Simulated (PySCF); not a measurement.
```xyz
23

C    -3.0815    1.8631    0.8694
C    -2.1126    1.0137    1.1724
Si   -0.8239    0.3840   -0.0428
C    -0.4949   -1.5185    0.1736
C    -1.1179   -2.4494   -0.8449
F    -2.4940   -2.3603   -0.8091
C     1.0481   -1.5581    0.1383
Si    1.4373    0.2795    0.5008
O     2.5709    0.7339   -0.5727
C     3.1640    1.9848   -0.7226
H    -3.8103    2.2016    1.5902
H    -3.1938    2.2573   -0.1274
H    -2.0496    0.6470    2.1900
H    -1.2659    0.7123   -1.4110
H    -0.8363   -1.8378    1.1633
H    -0.8727   -3.5019   -0.6548
H    -0.8191   -2.1826   -1.8644
H     1.4531   -2.2919    0.8318
H     1.3900   -1.8437   -0.8568
H     1.9240    0.5461    1.8656
H     3.9522    1.8989   -1.4710
H     2.4304    2.7236   -1.0548
H     3.5979    2.3254    0.2202
```

Geometry: GFN2-xTB.

These are results of PBE0/pcSseg-1, SCF density, gas phase, non-relativistic (PySCF), not measurements.

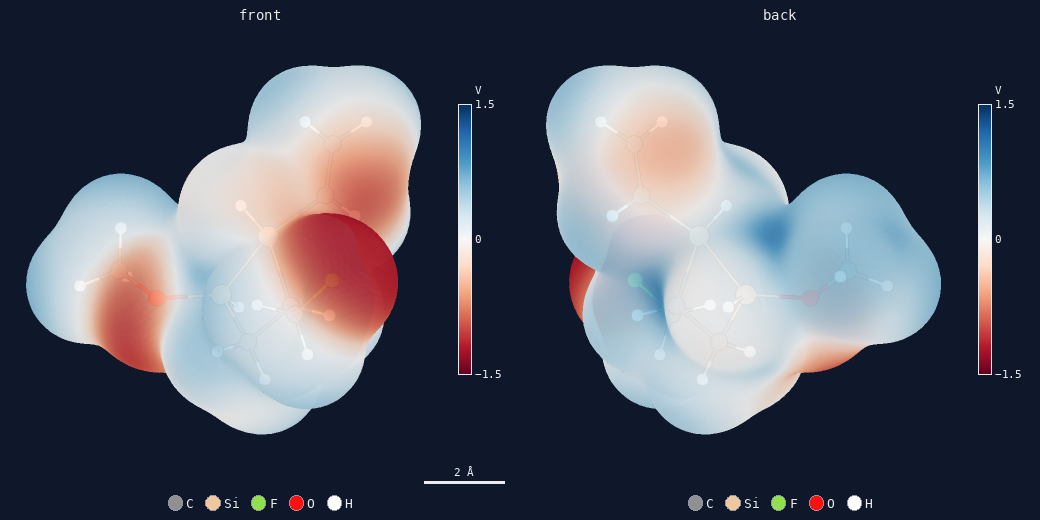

C6H13FOSi2. The molecular electrostatic potential painted on the density surface at 0.001 e/bohr³, seen from the front and from behind; red is negative and blue positive.

### Which sites attract a positive test charge, and which a negative one?

A positive charge is drawn to the negative regions and a negative charge to the positive ones. The most negative region (about −1.2 V) lies over F6, the most positive (about +0.9 V) over Si8.

Time and hardware: the PBE0/pcSseg-1 NMR shielding run behind this (23 atoms in its input) took 2.5 min of wall time on one thread of Arm Neoverse N1, with a peak memory of 1.2 GiB. The host was shared with other jobs.
